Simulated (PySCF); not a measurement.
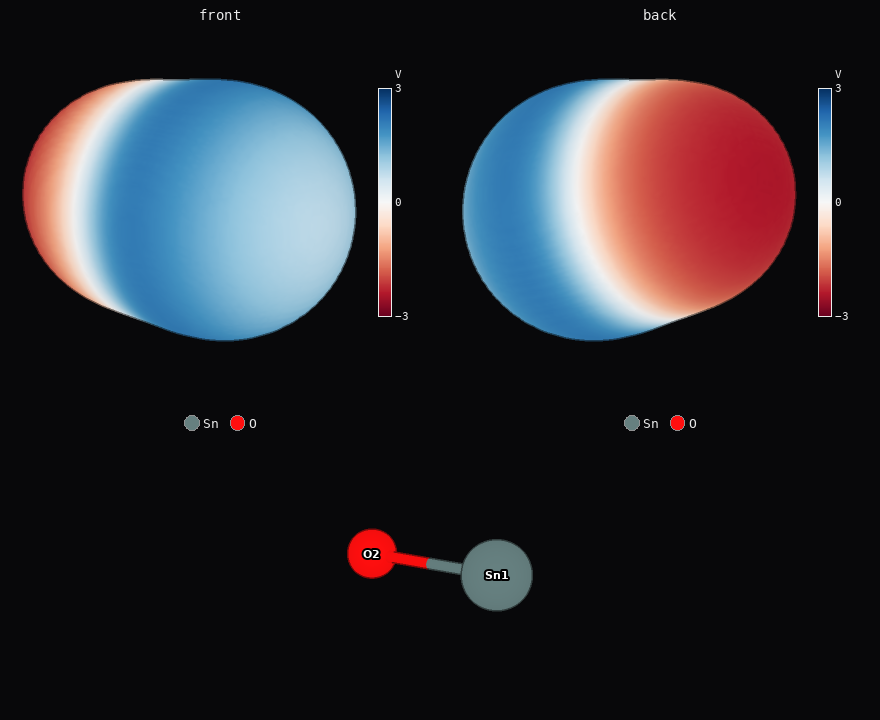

SnO. The electrostatic potential painted on the density surface at 0.002 e/bohr³, seen from the front and from behind; the colour scale runs from red (negative) to blue (positive). The bare structure is drawn below in the same view.

Core potentials replace the inner electrons of Sn.

Computed with PySCF, PBE0/def2-TZVPPD, non-relativistic Hamiltonian with scalar-relativistic core potentials where named, at a bond length of 1.824 Å.

```xyz
2

Sn    0.0000    0.0000   -0.2147
O     0.0000    0.0000    1.6093
```

Q: Describe the electrostatic potential map.

A: The most negative region (about −2.4 V, or −55 kcal/mol for a unit charge) lies over O2, the most positive (about +2.1 V, or +48 kcal/mol for a unit charge) over Sn1. O2 is a likely acceptor of a hydrogen bond.
